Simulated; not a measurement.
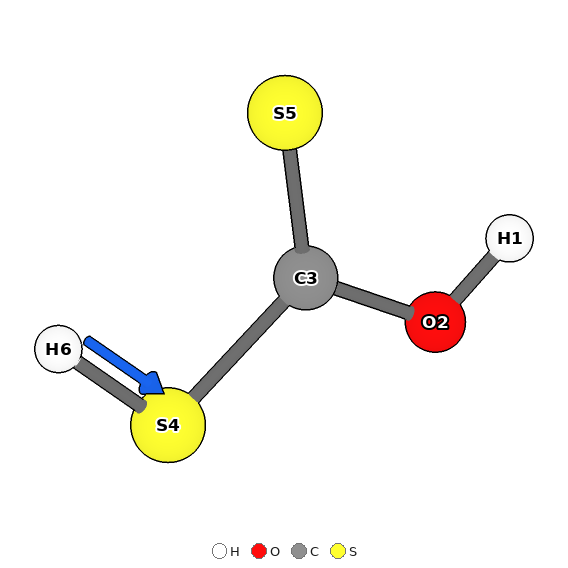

The arrows show one normal mode. Harmonic vibrations computed with RKS PBE0-D4/def2-TZVP at a stationary point of the same level.

Question: What kind of motion is it?

Answer: Mostly S–H stretching.

Question: Estimate its harmonic wavenumber.

Answer: 2739 cm⁻¹; it is mode 11 of 12 counted from the lowest.

Run time: the PBE0-D4/def2-TZVP vibrational analysis behind this (6 atoms in its input) took 41 s on 4 threads of Arm Neoverse V1. The host was shared, and the program was a development build.
